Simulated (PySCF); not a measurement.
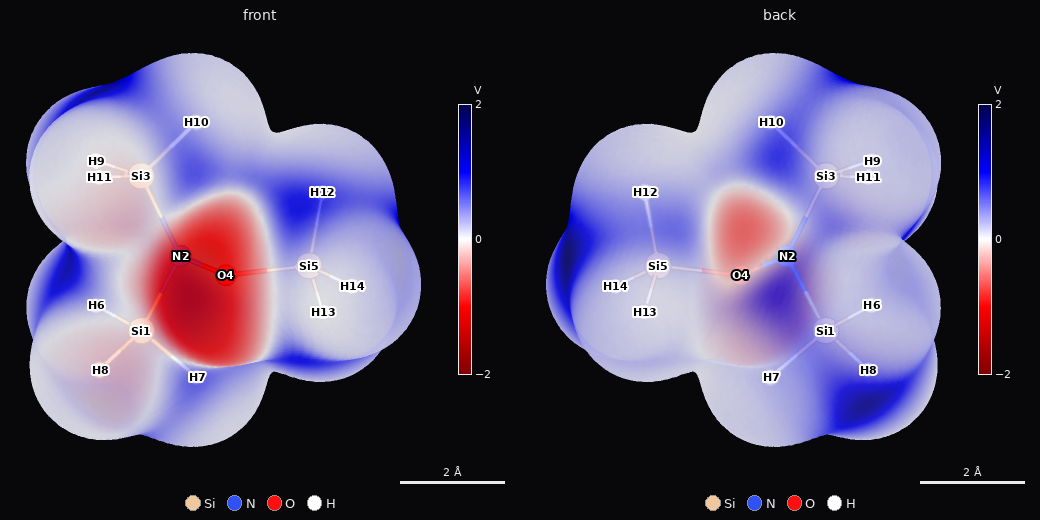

Figure. H₉NOSi₃ (SMILES [SiH3]ON([SiH3])[SiH3]). The molecular electrostatic potential painted on the density surface at 0.002 e/bohr³, seen from the front and from behind; the colour scale runs from red (negative) to blue (positive).

Geometry: PBE0-D3(BJ)/def2-SVP.

These are results of PBE0/pcSseg-1, SCF density, gas phase, non-relativistic in PySCF, not measurements.

Input

```
{"job": {"kind": "nmr", "xc": "PBE0", "basis": "pcSseg-1"}, "charge": 0, "multiplicity": 1}
Si    -0.679732     1.428201     1.134811
N     -0.215240     0.267609    -0.106587
Si    -0.656044     0.276686    -1.812353
O      1.176528    -0.081441     0.040167
Si     1.271218    -1.659966     0.660961
H     -2.124824     1.714872     0.901938
H     -0.468380     0.811619     2.475701
H      0.110990     2.694205     1.058583
H     -2.102759     0.637103    -1.856275
H     -0.428637    -1.084535    -2.376192
H      0.140523     1.263896    -2.602674
H      0.622423    -2.623567    -0.273461
H      0.615166    -1.730554     1.997861
H      2.731618    -1.929190     0.771936
```

Run with:

```sh
OMP_NUM_THREADS=1 python cluster_run.py task.json out
```

Where is the surface potential most negative and most positive?

Answer. The most negative region (about −1.3 V) lies over O4, the most positive (about +1.6 V) over Si1 and Si5. O4 is a likely acceptor of a hydrogen bond.

The PBE0/pcSseg-1 NMR shielding run behind this (14 atoms in its input) took 24 s on one thread of Arm Neoverse V1, with a peak memory of 0.85 GiB. The host was shared with other jobs, which can slow a run.
